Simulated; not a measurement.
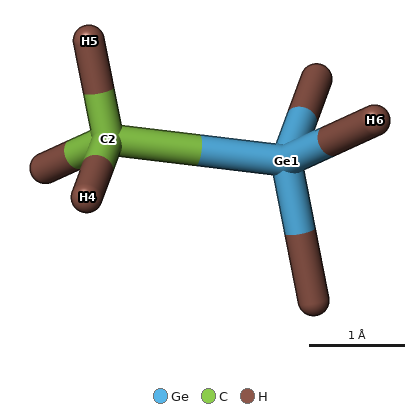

Figure 1. The starting structure (stick view, seen at a tilt; atoms are numbered from 1 in the order of the input). Sticks mark near contacts. Bond lengths as drawn: C–Ge 1.96 Å, C–H 1.09 Å and Ge–H 1.54 Å.

# Molecular dynamics, with input and output: CH6Ge (part 1 of 3)

CH6Ge, computed with RHF/def2-SVP.

It belongs to a series of runs on one base structure; here: dynamics from the start. Figures and captions count atoms from 1; the log counts them from 0 in places.

Input:
```yaml
crystal:
  periodic: [false, false, false]
  atoms:
    - { symbol: Ge, position_ang: [6.0e-05, -8.1e-05, 0.001186] }
    - { symbol: C, position_ang: [0.000128, 1.7e-05, 1.963904] }
    - { symbol: H, position_ang: [-1.016442, -0.101998, 2.346189] }
    - { symbol: H, position_ang: [0.596754, -0.829315, 2.346315] }
    - { symbol: H, position_ang: [0.420037, 0.931397, 2.346275] }
    - { symbol: H, position_ang: [1.434229, 0.143585, -0.533051] }
    - { symbol: H, position_ang: [-0.840918, 1.170121, -0.533894] }
    - { symbol: H, position_ang: [-0.592247, -1.313726, -0.534024] }
basis:
  gaussian: { orbitals: def2-SVP }
hamiltonian:
  xc: hf
md:
  timestep: 1.0
  n_steps: 250
  ensemble: nve
  temperature: 500.0
  initial_velocities: maxwell_boltzmann
  seed: 281437
```

Hardware: 1 thread of Intel Xeon (Granite Rapids), 32 GiB of memory available, shared host.

Command:
```bash
dft run input.yaml --threads 1 --pin off --max-ram 2048MiB --backend cpu --events-out ev --progress --plain --runs-dir out
```

Output:
```
Engine: dft, x86_64-unknown-linux-gnu
Functional definition: HF
  exchange = exact_x
  correlation = 0
832 factors; integrals over basis functions are off by at most 4.6e-4 eV
mean field evaluation 1: about -57589.6091 eV, gradient 2.1e1 eV
mean field evaluation 2: about -57589.6353 eV, gradient 2.1e1 eV
mean field evaluation 4: about -57590.9398 eV, gradient 2.2e0 eV
mean field evaluation 8: about -57590.9566 eV, gradient 1.0e-1 eV
mean field -57590.95662801 eV, -2116.4286195268 hartree, gradient 2.0e-5 eV, S^2 0.000000; 0 other end points of the search recorded, 0 dependent functions left out
the calculation of the forces begins
reference -57590.95662801 eV, -2116.4286195268 hartree; 22, 22 occupied and 54, 54 virtual orbitals, 832 factors
md step     0: t =     0.00 fs  T =   500.0 K  F+E_penalty+E_count = -57590.95662801 eV  E_kin = 0.387780 eV  conserved = -57590.56884801 eV  (30 SCF iters)
these checks for a lower state are left out or cut short: starts, cluster_reference, orbital_swaps, neighbouring_geometries, increment
832 factors; integrals over basis functions are off by at most 4.7e-4 eV
mean field evaluation 16: about -57590.9371 eV, gradient 1.2e-4 eV
mean field -57590.93705984 eV, -2116.4279004100 hartree, gradient 9.8e-6 eV, S^2 0.000000; 0 other end points of the search recorded, 0 dependent functions left out
the calculation of the forces begins
reference -57590.93705984 eV, -2116.4279004100 hartree; 22, 22 occupied and 54, 54 virtual orbitals, 832 factors
md step     1: t =     1.00 fs  T =   476.0 K  F+E_penalty+E_count = -57590.93705984 eV  E_kin = 0.369164 eV  conserved = -57590.56789590 eV  (29 SCF iters)
[... from here on the SCF iterations and repeated set-up lines of each step are left out, up to the last step ...]
md step     2: t =     2.00 fs  T =   420.5 K  F+E_penalty+E_count = -57590.89219582 eV  E_kin = 0.326153 eV  conserved = -57590.56604285 eV  (30 SCF iters)
md step     3: t =     3.00 fs  T =   365.8 K  F+E_penalty+E_count = -57590.84897807 eV  E_kin = 0.283719 eV  conserved = -57590.56525929 eV  (30 SCF iters)
md step     4: t =     4.00 fs  T =   326.5 K  F+E_penalty+E_count = -57590.81923122 eV  E_kin = 0.253236 eV  conserved = -57590.56599501 eV  (30 SCF iters)
md step     5: t =     5.00 fs  T =   291.6 K  F+E_penalty+E_count = -57590.79298411 eV  E_kin = 0.226170 eV  conserved = -57590.56681451 eV  (29 SCF iters)
md step     6: t =     6.00 fs  T =   247.2 K  F+E_penalty+E_count = -57590.75839685 eV  E_kin = 0.191720 eV  conserved = -57590.56667693 eV  (29 SCF iters)
md step     7: t =     7.00 fs  T =   195.2 K  F+E_penalty+E_count = -57590.71730164 eV  E_kin = 0.151399 eV  conserved = -57590.56590239 eV  (30 SCF iters)
md step     8: t =     8.00 fs  T =   149.3 K  F+E_penalty+E_count = -57590.68113089 eV  E_kin = 0.115796 eV  conserved = -57590.56533520 eV  (29 SCF iters)
md step     9: t =     9.00 fs  T =   120.0 K  F+E_penalty+E_count = -57590.65844945 eV  E_kin = 0.093072 eV  conserved = -57590.56537793 eV  (30 SCF iters)
md step    10: t =    10.00 fs  T =   107.4 K  F+E_penalty+E_count = -57590.64894492 eV  E_kin = 0.083285 eV  conserved = -57590.56565947 eV  (30 SCF iters)
md step    11: t =    11.00 fs  T =   107.5 K  F+E_penalty+E_count = -57590.64895659 eV  E_kin = 0.083411 eV  conserved = -57590.56554589 eV  (30 SCF iters)
md step    12: t =    12.00 fs  T =   122.5 K  F+E_penalty+E_count = -57590.66022402 eV  E_kin = 0.094975 eV  conserved = -57590.56524867 eV  (30 SCF iters)
md step    13: t =    13.00 fs  T =   155.3 K  F+E_penalty+E_count = -57590.68624540 eV  E_kin = 0.120435 eV  conserved = -57590.56581011 eV  (30 SCF iters)
md step    14: t =    14.00 fs  T =   194.7 K  F+E_penalty+E_count = -57590.71815632 eV  E_kin = 0.150991 eV  conserved = -57590.56716487 eV  (30 SCF iters)
md step    15: t =    15.00 fs  T =   217.6 K  F+E_penalty+E_count = -57590.73648361 eV  E_kin = 0.168734 eV  conserved = -57590.56774917 eV  (29 SCF iters)
md step    16: t =    16.00 fs  T =   214.5 K  F+E_penalty+E_count = -57590.73316399 eV  E_kin = 0.166367 eV  conserved = -57590.56679744 eV  (29 SCF iters)
md step    17: t =    17.00 fs  T =   202.7 K  F+E_penalty+E_count = -57590.72255704 eV  E_kin = 0.157214 eV  conserved = -57590.56534290 eV  (29 SCF iters)
md step    18: t =    18.00 fs  T =   208.2 K  F+E_penalty+E_count = -57590.72639154 eV  E_kin = 0.161466 eV  conserved = -57590.56492535 eV  (30 SCF iters)
md step    19: t =    19.00 fs  T =   238.3 K  F+E_penalty+E_count = -57590.75083101 eV  E_kin = 0.184821 eV  conserved = -57590.56601049 eV  (30 SCF iters)
md step    20: t =    20.00 fs  T =   273.4 K  F+E_penalty+E_count = -57590.77960207 eV  E_kin = 0.212072 eV  conserved = -57590.56753049 eV  (31 SCF iters)
md step    21: t =    21.00 fs  T =   286.5 K  F+E_penalty+E_count = -57590.79008069 eV  E_kin = 0.222160 eV  conserved = -57590.56792079 eV  (29 SCF iters)
md step    22: t =    22.00 fs  T =   270.1 K  F+E_penalty+E_count = -57590.77633382 eV  E_kin = 0.209452 eV  conserved = -57590.56688214 eV  (29 SCF iters)
md step    23: t =    23.00 fs  T =   241.8 K  F+E_penalty+E_count = -57590.75329582 eV  E_kin = 0.187513 eV  conserved = -57590.56578237 eV  (29 SCF iters)
md step    24: t =    24.00 fs  T =   221.5 K  F+E_penalty+E_count = -57590.73740965 eV  E_kin = 0.171793 eV  conserved = -57590.56561693 eV  (30 SCF iters)
md step    25: t =    25.00 fs  T =   214.5 K  F+E_penalty+E_count = -57590.73216820 eV  E_kin = 0.166383 eV  conserved = -57590.56578502 eV  (30 SCF iters)
md step    26: t =    26.00 fs  T =   219.1 K  F+E_penalty+E_count = -57590.73556583 eV  E_kin = 0.169936 eV  conserved = -57590.56562973 eV  (30 SCF iters)
md step    27: t =    27.00 fs  T =   237.3 K  F+E_penalty+E_count = -57590.74953818 eV  E_kin = 0.184072 eV  conserved = -57590.56546646 eV  (30 SCF iters)
md step    28: t =    28.00 fs  T =   271.0 K  F+E_penalty+E_count = -57590.77603483 eV  E_kin = 0.210179 eV  conserved = -57590.56585602 eV  (29 SCF iters)
md step    29: t =    29.00 fs  T =   312.3 K  F+E_penalty+E_count = -57590.80892790 eV  E_kin = 0.242170 eV  conserved = -57590.56675767 eV  (29 SCF iters)
md step    30: t =    30.00 fs  T =   344.6 K  F+E_penalty+E_count = -57590.83463462 eV  E_kin = 0.267227 eV  conserved = -57590.56740797 eV  (29 SCF iters)
md step    31: t =    31.00 fs  T =   356.5 K  F+E_penalty+E_count = -57590.84350767 eV  E_kin = 0.276513 eV  conserved = -57590.56699453 eV  (29 SCF iters)
md step    32: t =    32.00 fs  T =   355.3 K  F+E_penalty+E_count = -57590.84137993 eV  E_kin = 0.275575 eV  conserved = -57590.56580455 eV  (29 SCF iters)
md step    33: t =    33.00 fs  T =   360.4 K  F+E_penalty+E_count = -57590.84484862 eV  E_kin = 0.279516 eV  conserved = -57590.56533215 eV  (29 SCF iters)
md step    34: t =    34.00 fs  T =   379.0 K  F+E_penalty+E_count = -57590.86027603 eV  E_kin = 0.293919 eV  conserved = -57590.56635675 eV  (29 SCF iters)
md step    35: t =    35.00 fs  T =   393.9 K  F+E_penalty+E_count = -57590.87320494 eV  E_kin = 0.305457 eV  conserved = -57590.56774817 eV  (29 SCF iters)
md step    36: t =    36.00 fs  T =   381.6 K  F+E_penalty+E_count = -57590.86402171 eV  E_kin = 0.295948 eV  conserved = -57590.56807351 eV  (29 SCF iters)
md step    37: t =    37.00 fs  T =   336.8 K  F+E_penalty+E_count = -57590.82844435 eV  E_kin = 0.261224 eV  conserved = -57590.56722026 eV  (29 SCF iters)
md step    38: t =    38.00 fs  T =   275.3 K  F+E_penalty+E_count = -57590.77960924 eV  E_kin = 0.213514 eV  conserved = -57590.56609487 eV  (29 SCF iters)
md step    39: t =    39.00 fs  T =   218.2 K  F+E_penalty+E_count = -57590.73474852 eV  E_kin = 0.169189 eV  conserved = -57590.56555958 eV  (29 SCF iters)
md step    40: t =    40.00 fs  T =   175.9 K  F+E_penalty+E_count = -57590.70213325 eV  E_kin = 0.136391 eV  conserved = -57590.56574197 eV  (29 SCF iters)
md step    41: t =    41.00 fs  T =   146.0 K  F+E_penalty+E_count = -57590.67923426 eV  E_kin = 0.113210 eV  conserved = -57590.56602384 eV  (30 SCF iters)
md step    42: t =    42.00 fs  T =   124.0 K  F+E_penalty+E_count = -57590.66199173 eV  E_kin = 0.096148 eV  conserved = -57590.56584398 eV  (30 SCF iters)
md step    43: t =    43.00 fs  T =   112.3 K  F+E_penalty+E_count = -57590.65272285 eV  E_kin = 0.087093 eV  conserved = -57590.56562982 eV  (30 SCF iters)
md step    44: t =    44.00 fs  T =   113.4 K  F+E_penalty+E_count = -57590.65404415 eV  E_kin = 0.087938 eV  conserved = -57590.56610569 eV  (30 SCF iters)
md step    45: t =    45.00 fs  T =   119.3 K  F+E_penalty+E_count = -57590.65924304 eV  E_kin = 0.092497 eV  conserved = -57590.56674653 eV  (30 SCF iters)
md step    46: t =    46.00 fs  T =   120.1 K  F+E_penalty+E_count = -57590.65960785 eV  E_kin = 0.093119 eV  conserved = -57590.56648904 eV  (30 SCF iters)
md step    47: t =    47.00 fs  T =   120.7 K  F+E_penalty+E_count = -57590.65912927 eV  E_kin = 0.093627 eV  conserved = -57590.56550243 eV  (29 SCF iters)
md step    48: t =    48.00 fs  T =   138.3 K  F+E_penalty+E_count = -57590.67225605 eV  E_kin = 0.107280 eV  conserved = -57590.56497647 eV  (30 SCF iters)
md step    49: t =    49.00 fs  T =   182.0 K  F+E_penalty+E_count = -57590.70674625 eV  E_kin = 0.141127 eV  conserved = -57590.56561899 eV  (30 SCF iters)
md step    50: t =    50.00 fs  T =   239.7 K  F+E_penalty+E_count = -57590.75289107 eV  E_kin = 0.185931 eV  conserved = -57590.56695996 eV  (30 SCF iters)
md step    51: t =    51.00 fs  T =   286.6 K  F+E_penalty+E_count = -57590.79016685 eV  E_kin = 0.222303 eV  conserved = -57590.56786397 eV  (29 SCF iters)
md step    52: t =    52.00 fs  T =   305.4 K  F+E_penalty+E_count = -57590.80437968 eV  E_kin = 0.236869 eV  conserved = -57590.56751076 eV  (29 SCF iters)
md step    53: t =    53.00 fs  T =   301.4 K  F+E_penalty+E_count = -57590.80000572 eV  E_kin = 0.233733 eV  conserved = -57590.56627314 eV  (29 SCF iters)
md step    54: t =    54.00 fs  T =   295.4 K  F+E_penalty+E_count = -57590.79462724 eV  E_kin = 0.229121 eV  conserved = -57590.56550623 eV  (29 SCF iters)
md step    55: t =    55.00 fs  T =   301.4 K  F+E_penalty+E_count = -57590.79962820 eV  E_kin = 0.233782 eV  conserved = -57590.56584632 eV  (29 SCF iters)
md step    56: t =    56.00 fs  T =   315.1 K  F+E_penalty+E_count = -57590.81091170 eV  E_kin = 0.244370 eV  conserved = -57590.56654167 eV  (29 SCF iters)
md step    57: t =    57.00 fs  T =   325.0 K  F+E_penalty+E_count = -57590.81887795 eV  E_kin = 0.252032 eV  conserved = -57590.56684545 eV  (28 SCF iters)
md step    58: t =    58.00 fs  T =   325.6 K  F+E_penalty+E_count = -57590.81928786 eV  E_kin = 0.252489 eV  conserved = -57590.56679903 eV  (28 SCF iters)
md step    59: t =    59.00 fs  T =   317.8 K  F+E_penalty+E_count = -57590.81318099 eV  E_kin = 0.246479 eV  conserved = -57590.56670248 eV  (28 SCF iters)
md step    60: t =    60.00 fs  T =   304.0 K  F+E_penalty+E_count = -57590.80240746 eV  E_kin = 0.235790 eV  conserved = -57590.56661726 eV  (29 SCF iters)
md step    61: t =    61.00 fs  T =   286.3 K  F+E_penalty+E_count = -57590.78844808 eV  E_kin = 0.222079 eV  conserved = -57590.56636889 eV  (29 SCF iters)
md step    62: t =    62.00 fs  T =   269.7 K  F+E_penalty+E_count = -57590.77499129 eV  E_kin = 0.209142 eV  conserved = -57590.56584976 eV  (29 SCF iters)
md step    63: t =    63.00 fs  T =   263.3 K  F+E_penalty+E_count = -57590.76957634 eV  E_kin = 0.204186 eV  conserved = -57590.56538998 eV  (30 SCF iters)
md step    64: t =    64.00 fs  T =   274.6 K  F+E_penalty+E_count = -57590.77862257 eV  E_kin = 0.212951 eV  conserved = -57590.56567171 eV  (29 SCF iters)
md step    65: t =    65.00 fs  T =   297.8 K  F+E_penalty+E_count = -57590.79768505 eV  E_kin = 0.230924 eV  conserved = -57590.56676077 eV  (29 SCF iters)
md step    66: t =    66.00 fs  T =   313.5 K  F+E_penalty+E_count = -57590.81077540 eV  E_kin = 0.243118 eV  conserved = -57590.56765739 eV  (29 SCF iters)
md step    67: t =    67.00 fs  T =   305.8 K  F+E_penalty+E_count = -57590.80464407 eV  E_kin = 0.237146 eV  conserved = -57590.56749767 eV  (29 SCF iters)
md step    68: t =    68.00 fs  T =   277.4 K  F+E_penalty+E_count = -57590.78160263 eV  E_kin = 0.215106 eV  conserved = -57590.56649646 eV  (30 SCF iters)
md step    69: t =    69.00 fs  T =   246.7 K  F+E_penalty+E_count = -57590.75682848 eV  E_kin = 0.191299 eV  conserved = -57590.56552934 eV  (30 SCF iters)
md step    70: t =    70.00 fs  T =   231.9 K  F+E_penalty+E_count = -57590.74517097 eV  E_kin = 0.179836 eV  conserved = -57590.56533520 eV  (30 SCF iters)
md step    71: t =    71.00 fs  T =   236.9 K  F+E_penalty+E_count = -57590.74969074 eV  E_kin = 0.183695 eV  conserved = -57590.56599612 eV  (30 SCF iters)
md step    72: t =    72.00 fs  T =   249.5 K  F+E_penalty+E_count = -57590.76040223 eV  E_kin = 0.193504 eV  conserved = -57590.56689779 eV  (29 SCF iters)
md step    73: t =    73.00 fs  T =   253.0 K  F+E_penalty+E_count = -57590.76357899 eV  E_kin = 0.196242 eV  conserved = -57590.56733661 eV  (29 SCF iters)
md step    74: t =    74.00 fs  T =   238.7 K  F+E_penalty+E_count = -57590.75230523 eV  E_kin = 0.185095 eV  conserved = -57590.56721026 eV  (29 SCF iters)
md step    75: t =    75.00 fs  T =   208.5 K  F+E_penalty+E_count = -57590.72849391 eV  E_kin = 0.161721 eV  conserved = -57590.56677335 eV  (29 SCF iters)
md step    76: t =    76.00 fs  T =   171.9 K  F+E_penalty+E_count = -57590.69942000 eV  E_kin = 0.133312 eV  conserved = -57590.56610804 eV  (30 SCF iters)
md step    77: t =    77.00 fs  T =   142.2 K  F+E_penalty+E_count = -57590.67572190 eV  E_kin = 0.110282 eV  conserved = -57590.56543964 eV  (30 SCF iters)
md step    78: t =    78.00 fs  T =   131.9 K  F+E_penalty+E_count = -57590.66758258 eV  E_kin = 0.102333 eV  conserved = -57590.56524919 eV  (30 SCF iters)
md step    79: t =    79.00 fs  T =   144.7 K  F+E_penalty+E_count = -57590.67790201 eV  E_kin = 0.112206 eV  conserved = -57590.56569640 eV  (30 SCF iters)
md step    80: t =    80.00 fs  T =   172.0 K  F+E_penalty+E_count = -57590.69986053 eV  E_kin = 0.133405 eV  conserved = -57590.56645587 eV  (29 SCF iters)
md step    81: t =    81.00 fs  T =   199.2 K  F+E_penalty+E_count = -57590.72152860 eV  E_kin = 0.154466 eV  conserved = -57590.56706282 eV  (29 SCF iters)
md step    82: t =    82.00 fs  T =   214.1 K  F+E_penalty+E_count = -57590.73317461 eV  E_kin = 0.166047 eV  conserved = -57590.56712737 eV  (30 SCF iters)
md step    83: t =    83.00 fs  T =   215.5 K  F+E_penalty+E_count = -57590.73363721 eV  E_kin = 0.167125 eV  conserved = -57590.56651191 eV  (29 SCF iters)
md step    84: t =    84.00 fs  T =   214.8 K  F+E_penalty+E_count = -57590.73222802 eV  E_kin = 0.166568 eV  conserved = -57590.56566031 eV  (30 SCF iters)
md step    85: t =    85.00 fs  T =   227.4 K  F+E_penalty+E_count = -57590.74171549 eV  E_kin = 0.176346 eV  conserved = -57590.56536946 eV  (29 SCF iters)
md step    86: t =    86.00 fs  T =   258.6 K  F+E_penalty+E_count = -57590.76645490 eV  E_kin = 0.200535 eV  conserved = -57590.56591967 eV  (29 SCF iters)
md step    87: t =    87.00 fs  T =   298.2 K  F+E_penalty+E_count = -57590.79807872 eV  E_kin = 0.231249 eV  conserved = -57590.56682970 eV  (30 SCF iters)
md step    88: t =    88.00 fs  T =   329.0 K  F+E_penalty+E_count = -57590.82255592 eV  E_kin = 0.255138 eV  conserved = -57590.56741835 eV  (30 SCF iters)
md step    89: t =    89.00 fs  T =   339.5 K  F+E_penalty+E_count = -57590.83065490 eV  E_kin = 0.263332 eV  conserved = -57590.56732261 eV  (29 SCF iters)
md step    90: t =    90.00 fs  T =   331.2 K  F+E_penalty+E_count = -57590.82358464 eV  E_kin = 0.256904 eV  conserved = -57590.56668057 eV  (29 SCF iters)
md step    91: t =    91.00 fs  T =   315.7 K  F+E_penalty+E_count = -57590.81084166 eV  E_kin = 0.244857 eV  conserved = -57590.56598456 eV  (30 SCF iters)
md step    92: t =    92.00 fs  T =   305.6 K  F+E_penalty+E_count = -57590.80273075 eV  E_kin = 0.237029 eV  conserved = -57590.56570126 eV  (30 SCF iters)
md step    93: t =    93.00 fs  T =   306.4 K  F+E_penalty+E_count = -57590.80354386 eV  E_kin = 0.237636 eV  conserved = -57590.56590744 eV  (30 SCF iters)
md step    94: t =    94.00 fs  T =   314.8 K  F+E_penalty+E_count = -57590.81049052 eV  E_kin = 0.244151 eV  conserved = -57590.56633987 eV  (29 SCF iters)
md step    95: t =    95.00 fs  T =   323.0 K  F+E_penalty+E_count = -57590.81730043 eV  E_kin = 0.250522 eV  conserved = -57590.56677826 eV  (30 SCF iters)
md step    96: t =    96.00 fs  T =   322.7 K  F+E_penalty+E_count = -57590.81737501 eV  E_kin = 0.250261 eV  conserved = -57590.56711413 eV  (29 SCF iters)
md step    97: t =    97.00 fs  T =   307.4 K  F+E_penalty+E_count = -57590.80562112 eV  E_kin = 0.238439 eV  conserved = -57590.56718259 eV  (29 SCF iters)
md step    98: t =    98.00 fs  T =   276.5 K  F+E_penalty+E_count = -57590.78120511 eV  E_kin = 0.214421 eV  conserved = -57590.56678404 eV  (29 SCF iters)
md step    99: t =    99.00 fs  T =   238.0 K  F+E_penalty+E_count = -57590.75057092 eV  E_kin = 0.184603 eV  conserved = -57590.56596754 eV  (29 SCF iters)
md step   100: t =   100.00 fs  T =   207.7 K  F+E_penalty+E_count = -57590.72632314 eV  E_kin = 0.161063 eV  conserved = -57590.56526051 eV  (29 SCF iters)
md step   101: t =   101.00 fs  T =   198.3 K  F+E_penalty+E_count = -57590.71911065 eV  E_kin = 0.153820 eV  conserved = -57590.56529032 eV  (29 SCF iters)
md step   102: t =   102.00 fs  T =   209.1 K  F+E_penalty+E_count = -57590.72830778 eV  E_kin = 0.162188 eV  conserved = -57590.56611941 eV  (30 SCF iters)
md step   103: t =   103.00 fs  T =   224.7 K  F+E_penalty+E_count = -57590.74132586 eV  E_kin = 0.174261 eV  conserved = -57590.56706466 eV  (30 SCF iters)
md step   104: t =   104.00 fs  T =   228.1 K  F+E_penalty+E_count = -57590.74412356 eV  E_kin = 0.176872 eV  conserved = -57590.56725191 eV  (30 SCF iters)
md step   105: t =   105.00 fs  T =   216.3 K  F+E_penalty+E_count = -57590.73422089 eV  E_kin = 0.167717 eV  conserved = -57590.56650371 eV  (30 SCF iters)
md step   106: t =   106.00 fs  T =   202.8 K  F+E_penalty+E_count = -57590.72294354 eV  E_kin = 0.157303 eV  conserved = -57590.56564041 eV  (30 SCF iters)
md step   107: t =   107.00 fs  T =   203.1 K  F+E_penalty+E_count = -57590.72313935 eV  E_kin = 0.157534 eV  conserved = -57590.56560536 eV  (29 SCF iters)
md step   108: t =   108.00 fs  T =   218.1 K  F+E_penalty+E_count = -57590.73550469 eV  E_kin = 0.169139 eV  conserved = -57590.56636546 eV  (30 SCF iters)
md step   109: t =   109.00 fs  T =   234.6 K  F+E_penalty+E_count = -57590.74905037 eV  E_kin = 0.181976 eV  conserved = -57590.56707450 eV  (29 SCF iters)
md step   110: t =   110.00 fs  T =   239.9 K  F+E_penalty+E_count = -57590.75323453 eV  E_kin = 0.186066 eV  conserved = -57590.56716816 eV  (29 SCF iters)
md step   111: t =   111.00 fs  T =   231.3 K  F+E_penalty+E_count = -57590.74625926 eV  E_kin = 0.179416 eV  conserved = -57590.56684361 eV  (29 SCF iters)
md step   112: t =   112.00 fs  T =   214.0 K  F+E_penalty+E_count = -57590.73253603 eV  E_kin = 0.165996 eV  conserved = -57590.56654032 eV  (30 SCF iters)
md step   113: t =   113.00 fs  T =   193.7 K  F+E_penalty+E_count = -57590.71656443 eV  E_kin = 0.150249 eV  conserved = -57590.56631561 eV  (30 SCF iters)
md step   114: t =   114.00 fs  T =   175.8 K  F+E_penalty+E_count = -57590.70221449 eV  E_kin = 0.136337 eV  conserved = -57590.56587724 eV  (30 SCF iters)
md step   115: t =   115.00 fs  T =   169.5 K  F+E_penalty+E_count = -57590.69668623 eV  E_kin = 0.131450 eV  conserved = -57590.56523576 eV  (30 SCF iters)
md step   116: t =   116.00 fs  T =   186.4 K  F+E_penalty+E_count = -57590.70963357 eV  E_kin = 0.144549 eV  conserved = -57590.56508474 eV  (30 SCF iters)
md step   117: t =   117.00 fs  T =   227.8 K  F+E_penalty+E_count = -57590.74270521 eV  E_kin = 0.176657 eV  conserved = -57590.56604809 eV  (30 SCF iters)
md step   118: t =   118.00 fs  T =   275.3 K  F+E_penalty+E_count = -57590.78102773 eV  E_kin = 0.213480 eV  conserved = -57590.56754818 eV  (30 SCF iters)
md step   119: t =   119.00 fs  T =   301.9 K  F+E_penalty+E_count = -57590.80233559 eV  E_kin = 0.234175 eV  conserved = -57590.56816063 eV  (29 SCF iters)
md step   120: t =   120.00 fs  T =   297.3 K  F+E_penalty+E_count = -57590.79787469 eV  E_kin = 0.230593 eV  conserved = -57590.56728148 eV  (29 SCF iters)
md step   121: t =   121.00 fs  T =   277.7 K  F+E_penalty+E_count = -57590.78117345 eV  E_kin = 0.215383 eV  conserved = -57590.56579025 eV  (28 SCF iters)
```

Cost: the run behind this (8 atoms in its input) took 2.9 min of wall time on one thread of Intel Xeon 6975P-C (Granite Rapids). The machine was shared with other jobs. The program was a development build.
